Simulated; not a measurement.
## Geometry relaxation, with input and output: GaH2ClO (charge +1)

GaH2ClO, charge +1, multiplicity 2, computed with HF/6-31G*, UHF.

The geometry was optimised with HF/6-31G*. Figures and captions count atoms from 1; the log counts them from 0 in places.

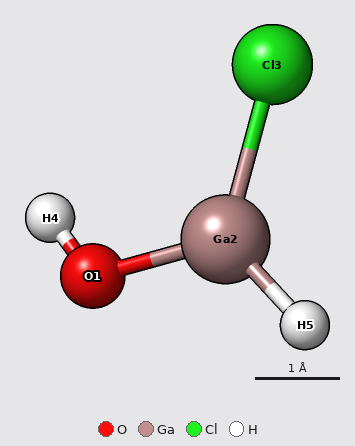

**Figure 1.** The structure as given in the input (ball-and-stick view, seen at a tilt; atoms are numbered from 1 in the order of the input). Sticks mark near contacts.

## Key numbers

- outcome: converged
- total energy: −2458.212587 hartree
- basis functions: 73
- largest force: 0.007 eV/Å
- ⟨S²⟩: 0.757
- SCF solution under orbital rotations: stable
- hardware: 1 thread of Arm Neoverse V1, 112 GiB of memory available, shared host
- wall time: 56 s
- peak memory: 0.21 GiB

## Input
```yaml
basis:
  gaussian:
    orbitals: "6-31G*"
crystal:
  periodic: [false, false, false]
  atoms:
    - {symbol: O, position_ang: [-1.151953, 0.502935, -0.495194]}
    - {symbol: Ga, position_ang: [0.464283, 0.205652, 0.144283]}
    - {symbol: Cl, position_ang: [0.960006, -1.868274, 0.518093]}
    - {symbol: H, position_ang: [-1.704800, -0.253357, -0.637551]}
    - {symbol: H, position_ang: [1.482464, 1.339344, 0.428868]}
total_charge: 1
magnetization:
  spin_polarized: true
  initial_magnetization: 1
hamiltonian:
  xc: hf
relax: {}
```

Launched with:
```bash
dft run job.yaml --threads 1 --pin off --max-ram 3480MiB --events-out events.jsonl --progress --plain --runs-dir runs
```

## The program's output
```
The last accepted step is kept in runs//last_step.txt (removed where the run ends without a failure and the disk answers)
Functional definition: HF
  name "HF"
  exchange = exact_x
  correlation = 0
742 factors; integrals over basis functions are off by at most 3.2e-4 eV
mean field evaluation 1: about -66880.9522 eV, gradient 4.2e1 eV
mean field evaluation 2: about -66880.9963 eV, gradient 4.2e1 eV
mean field evaluation 4: about -66887.8575 eV, gradient 1.4e1 eV
mean field evaluation 8: about -66889.3331 eV, gradient 1.6e0 eV
mean field evaluation 16: about -66889.8910 eV, gradient 1.9e-1 eV
mean field evaluation 32: about -66888.3605 eV, gradient 1.5e1 eV
mean field evaluation 64: about -66886.2218 eV, gradient 1.7e1 eV
mean field evaluation 96: about -66888.8313 eV, gradient 1.0e0 eV
mean field evaluation 128: about -66887.3414 eV, gradient 8.9e-1 eV
mean field evaluation 160: about -66889.5929 eV, gradient 1.4e0 eV
mean field evaluation 192: about -66884.2900 eV, gradient 6.6e0 eV
mean field evaluation 224: about -66884.0679 eV, gradient 4.5e0 eV
mean field evaluation 256: about -66883.4826 eV, gradient 2.9e0 eV
mean field evaluation 288: about -66889.8214 eV, gradient 5.2e0 eV
mean field evaluation 320: about -66889.6944 eV, gradient 4.1e-1 eV
mean field evaluation 352: about -66889.0988 eV, gradient 2.2e0 eV
mean field evaluation 384: about -66889.8935 eV, gradient 5.0e-4 eV
mean field evaluation 416: about -66881.5093 eV, gradient 1.3e1 eV
mean field -66890.19530164 eV, -2458.1693375326 hartree, gradient 3.0e-6 eV, S^2 0.756193; 6 other end points of the search recorded, 0 dependent functions left out
the calculation of the forces begins
reference -66890.19530164 eV, -2458.1693375326 hartree; 29, 28 occupied and 44, 45 virtual orbitals, 742 factors
relax step   1: F+E_penalty+E_count = -66890.19530164 eV  Δ(F+E_penalty+E_count) = +0.000e0 eV  max|allowed force component| = 6.356e0 eV/Å  Δτ_max = 0.0000 Å  (597 SCF iters, accepted)
these checks for a lower state are left out or cut short: starts, cluster_reference, orbital_swaps, neighbouring_geometries, increment
742 factors; integrals over basis functions are off by at most 3.4e-4 eV
mean field evaluation 448: about -66890.8475 eV, gradient 4.6e-1 eV
mean field -66890.92622040 eV, -2458.1961983014 hartree, gradient 2.3e-5 eV, S^2 0.756506; 1 other end points of the search recorded, 0 dependent functions left out
[... from here on the field's lines of each further geometry are left out, up to the last ...]
relax step   2: F+E_penalty+E_count = -66890.92622040 eV  Δ(F+E_penalty+E_count) = -7.309e-1 eV  max|allowed force component| = 3.156e0 eV/Å  Δτ_max = 0.1867 Å  (118 SCF iters, accepted)
relax step   3: F+E_penalty+E_count = -66891.22977218 eV  Δ(F+E_penalty+E_count) = -3.036e-1 eV  max|allowed force component| = 9.832e-1 eV/Å  Δτ_max = 0.2000 Å  (72 SCF iters, accepted)
relax step   4: F+E_penalty+E_count = -66891.32809323 eV  Δ(F+E_penalty+E_count) = -9.832e-2 eV  max|allowed force component| = 4.032e-1 eV/Å  Δτ_max = 0.1385 Å  (58 SCF iters, accepted)
relax step   5: F+E_penalty+E_count = -66891.26784076 eV  Δ(F+E_penalty+E_count) = +6.025e-2 eV  max|allowed force component| = 1.869e0 eV/Å  Δτ_max = 0.1701 Å  (65 SCF iters, rejected (line search))
relax step   6: F+E_penalty+E_count = -66891.34812489 eV  Δ(F+E_penalty+E_count) = -2.003e-2 eV  max|allowed force component| = 2.333e-1 eV/Å  Δτ_max = 0.0851 Å  (59 SCF iters, accepted)
relax step   7: F+E_penalty+E_count = -66891.35185947 eV  Δ(F+E_penalty+E_count) = -3.735e-3 eV  max|allowed force component| = 1.851e-1 eV/Å  Δτ_max = 0.0238 Å  (57 SCF iters, accepted)
relax step   8: F+E_penalty+E_count = -66891.36064466 eV  Δ(F+E_penalty+E_count) = -8.785e-3 eV  max|allowed force component| = 9.966e-2 eV/Å  Δτ_max = 0.0801 Å  (58 SCF iters, accepted)
relax step   9: F+E_penalty+E_count = -66891.37146821 eV  Δ(F+E_penalty+E_count) = -1.082e-2 eV  max|allowed force component| = 4.214e-2 eV/Å  Δτ_max = 0.1495 Å  (62 SCF iters, accepted)
relax step  10: F+E_penalty+E_count = -66891.37212039 eV  Δ(F+E_penalty+E_count) = -6.522e-4 eV  max|allowed force component| = 2.189e-2 eV/Å  Δτ_max = 0.0151 Å  (53 SCF iters, accepted)
relax step  11: F+E_penalty+E_count = -66891.37081816 eV  Δ(F+E_penalty+E_count) = +1.302e-3 eV  max|allowed force component| = 2.641e-1 eV/Å  Δτ_max = 0.0350 Å  (59 SCF iters, rejected (line search))
the calculation of the forces begins
reference -66891.37219201 eV, -2458.2125874559 hartree; 29, 28 occupied and 44, 45 virtual orbitals, 742 factors
relax step  12: F+E_penalty+E_count = -66891.37219201 eV  Δ(F+E_penalty+E_count) = -7.162e-5 eV  max|allowed force component| = 4.557e-3 eV/Å  Δτ_max = 0.0072 Å  (50 SCF iters, accepted)
742 factors; integrals over basis functions are off by at most 3.5e-4 eV
mean field evaluation 544: about -66872.7641 eV, gradient 6.3e1 eV
mean field evaluation 576: about -66890.8931 eV, gradient 1.4e-1 eV
mean field evaluation 608: about -66881.4406 eV, gradient 2.3e1 eV
mean field evaluation 640: about -66890.9787 eV, gradient 4.0e-1 eV
mean field evaluation 672: about -66884.3064 eV, gradient 1.2e1 eV
mean field evaluation 704: about -66890.5656 eV, gradient 2.9e0 eV
mean field evaluation 736: about -66891.3431 eV, gradient 3.6e-1 eV
mean field evaluation 768: about -66871.4565 eV, gradient 4.0e1 eV
```

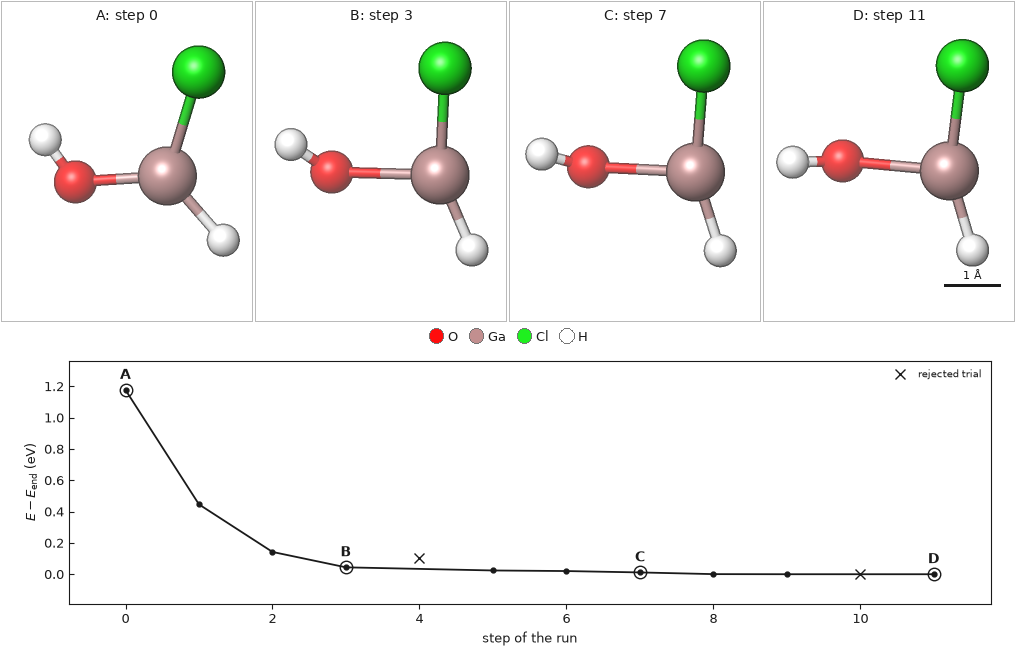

**Figure 2.** Frames of the relaxation (ball-and-stick view, seen at a tilt) above the curves, on which the letters mark them (the first geometry is step 0 here and step 1 in the log).

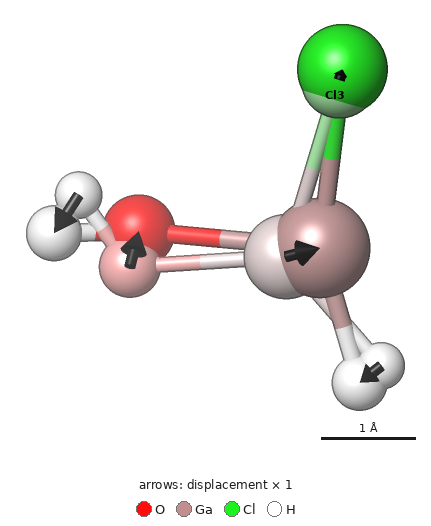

**Figure 3.** Start (faint) and end (solid) with the displacements as black arrows, at true length (ball-and-stick view, seen at a tilt). The two geometries are laid on each other by the best rigid fit. After 11 geometry steps the energy has fallen by 1.177 eV. Largest force component: 6.4 eV/Å at the start, 0.0046 eV/Å at the end. The line search rejected the trial steps at points 4, 10 (counted from 0) and went back. The atom that moves furthest after the best rigid fit is H4 (0.49 Å). By element the largest moves are H 0.49 Å, O 0.43 Å, Ga 0.40 Å, Cl 0.12 Å. Among the contacts that change: O1–Ga2 1.763 → 2.128 Å, Ga2–Cl3 2.165 → 2.069 Å, Ga2–H5 1.550 → 1.528 Å, O1–H4 0.948 → 0.969 Å. Among the angles that change: Cl3–Ga2–H5 121.2° → 155.2°, O1–Ga2–H5 123.0° → 104.6°, Ga2–O1–H4 117.0° → 134.4°. (Atoms are counted from 1 in the order of the input.)

```
mean field -66891.37219201 eV, -2458.2125874559 hartree, gradient 2.6e-5 eV, S^2 0.757108; 3 other end points of the search recorded, 0 dependent functions left out
the calculation of the forces begins
reference -66891.37219201 eV, -2458.2125874559 hartree; 29, 28 occupied and 44, 45 virtual orbitals, 742 factors
Total energy: -66891.37219201 eV, -2458.2125874559 hartree
Atom 0 at    -1.258968     0.232028    -0.192501 Å, force    -0.001885     0.000496     0.000404 eV/Å
Atom 1 at     0.804793     0.076441     0.302693 Å, force    -0.004557    -0.004479    -0.002207 eV/Å
Atom 2 at     0.958091    -1.964998     0.603448 Å, force     0.001830    -0.000081     0.000933 eV/Å
Atom 3 at    -1.778352     0.070651    -0.994797 Å, force     0.001250     0.000092     0.000034 eV/Å
Atom 4 at     1.324435     1.512179     0.239655 Å, force     0.003362     0.003973     0.000836 eV/Å
Dipole moment:    -0.496461     0.692318    -0.519815 e Å
```

## Trajectory as extended XYZ (Å, eV, eV/Å), 12 frames, from step=1 to step=12
```
5
Properties=species:S:1:pos:R:3:forces:R:3 step=1 energy=-66890.19530
O    -1.1520    0.5029   -0.4952   -3.6449   1.5197  -1.5173
Ga    0.4643    0.2057    0.1443    6.3556  -1.6810   2.5608
Cl    0.9600   -1.8683    0.5181   -0.8046   1.1071  -0.4043
H    -1.7048   -0.2534   -0.6376   -1.4016  -1.1065  -0.4333
H     1.4825    1.3393    0.4289   -0.5046   0.1608  -0.2059
5
Properties=species:S:1:pos:R:3:forces:R:3 step=2 energy=-66890.92622
O    -1.1229    0.4427   -0.4783   -2.3804   0.4141  -0.9379
Ga    0.6096    0.2141    0.1986    3.1564  -0.8485   1.2722
Cl    0.7857   -1.8860    0.4537   -0.1690   0.6433  -0.1216
H    -1.7029   -0.3214   -0.6311   -0.2473  -0.0863  -0.0870
H     1.4805    1.4770    0.4157   -0.3598  -0.1226  -0.1257
5
Properties=species:S:1:pos:R:3:forces:R:3 step=3 energy=-66891.22977
O    -1.2637    0.4399   -0.3363   -0.0697  -0.2663  -0.1793
Ga    0.7569    0.1958    0.1837   -0.1527  -0.5796   0.2952
Cl    0.7510   -1.8437    0.4842   -0.0104  -0.4142  -0.0551
H    -1.6723   -0.3324   -0.7686   -0.1539   0.2769   0.0181
H     1.4780    1.4667    0.3956    0.3867   0.9832  -0.0790
5
Properties=species:S:1:pos:R:3:forces:R:3 step=4 energy=-66891.32809
O    -1.2435    0.4046   -0.3010   -0.1208  -0.2029  -0.1078
Ga    0.7976    0.1485    0.2681   -0.1187  -0.2705   0.0596
Cl    0.8053   -1.9044    0.5075    0.0287  -0.1569   0.0193
H    -1.7364   -0.2361   -0.8449    0.0610   0.2271   0.0700
H     1.4269    1.5138    0.3287    0.1498   0.4032  -0.0412
5
Properties=species:S:1:pos:R:3:forces:R:3 step=5 energy=-66891.26784 accepted=F
O    -1.2555    0.3502   -0.1983   -1.0446  -1.2392  -1.8381
Ga    0.8439    0.0999    0.3287   -0.2191   0.3544  -0.1568
Cl    0.8523   -1.9561    0.5446    0.0771  -0.0533   0.0611
H    -1.7560   -0.1168   -0.9645    1.1850   1.2061   1.8688
H     1.3653    1.5491    0.2480    0.0016  -0.2681   0.0650
5
Properties=species:S:1:pos:R:3:forces:R:3 step=6 energy=-66891.34813
O    -1.2508    0.3740   -0.2627   -0.1293  -0.2333  -0.1562
Ga    0.8018    0.1274    0.2857   -0.0300  -0.0513   0.0216
Cl    0.8445   -1.9274    0.5311    0.0115  -0.0527   0.0176
H    -1.7541   -0.1706   -0.8962    0.1208   0.2325   0.1458
H     1.4086    1.5229    0.3006    0.0269   0.1049  -0.0288
5
Properties=species:S:1:pos:R:3:forces:R:3 step=7 energy=-66891.35186
O    -1.2484    0.3671   -0.2505   -0.0891  -0.1851  -0.1051
Ga    0.8043    0.1197    0.2896   -0.0345  -0.0360   0.0158
Cl    0.8517   -1.9351    0.5360    0.0162  -0.0381   0.0187
H    -1.7484   -0.1498   -0.9063    0.0623   0.1717   0.0894
H     1.3909    1.5244    0.2898    0.0451   0.0875  -0.0187
5
Properties=species:S:1:pos:R:3:forces:R:3 step=8 energy=-66891.36064
O    -1.2441    0.3333   -0.2197    0.0186  -0.0477   0.0793
Ga    0.8078    0.0999    0.3010   -0.0307  -0.0358  -0.0075
Cl    0.8824   -1.9537    0.5550    0.0203   0.0079   0.0209
H    -1.7443   -0.0768   -0.9392   -0.0841   0.0174  -0.0997
H     1.3483    1.5237    0.2614    0.0759   0.0582   0.0069
5
Properties=species:S:1:pos:R:3:forces:R:3 step=9 energy=-66891.37147
O    -1.2515    0.2325   -0.2038   -0.0260   0.0075  -0.0043
Ga    0.8136    0.0823    0.3039   -0.0354  -0.0149  -0.0209
Cl    0.9460   -1.9615    0.5985    0.0164  -0.0033   0.0070
H    -1.7930    0.0555   -0.9887    0.0421   0.0077   0.0179
H     1.3349    1.5175    0.2486    0.0029   0.0030   0.0004
5
Properties=species:S:1:pos:R:3:forces:R:3 step=10 energy=-66891.37212
O    -1.2572    0.2352   -0.1955   -0.0023   0.0003   0.0099
Ga    0.8054    0.0771    0.2990    0.0015   0.0219   0.0093
Cl    0.9558   -1.9633    0.6032    0.0029  -0.0193  -0.0010
H    -1.7815    0.0647   -0.9924   -0.0019   0.0005  -0.0111
H     1.3276    1.5127    0.2442   -0.0002  -0.0034  -0.0071
5
Properties=species:S:1:pos:R:3:forces:R:3 step=11 energy=-66891.37082 accepted=F
O    -1.2623    0.2128   -0.1876   -0.1634  -0.0154  -0.2641
Ga    0.8024    0.0723    0.3014    0.0095   0.0060   0.0070
Cl    0.9718   -1.9660    0.6125   -0.0010  -0.0049  -0.0046
H    -1.7832    0.0976   -1.0041    0.1682   0.0238   0.2640
H     1.3212    1.5095    0.2362   -0.0132  -0.0095  -0.0023
5
Properties=species:S:1:pos:R:3:forces:R:3 step=12 energy=-66891.37219
O    -1.2590    0.2320   -0.1925   -0.0019   0.0005   0.0004
Ga    0.8048    0.0764    0.3027   -0.0046  -0.0045  -0.0022
Cl    0.9581   -1.9650    0.6034    0.0018  -0.0001   0.0009
H    -1.7784    0.0707   -0.9948    0.0013   0.0001   0.0000
H     1.3244    1.5122    0.2397    0.0034   0.0040   0.0008
```

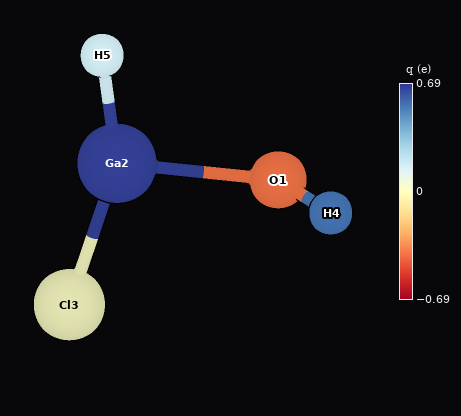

**Figure 4.** Mulliken charges, as the colour of each atom (ball-and-stick view, seen at a tilt; atoms are numbered from 1 in the order of the input; Mulliken charges depend strongly on the basis). By element: O −0.40, Ga +0.66, Cl +0.01 and H +0.17 to +0.55 e.
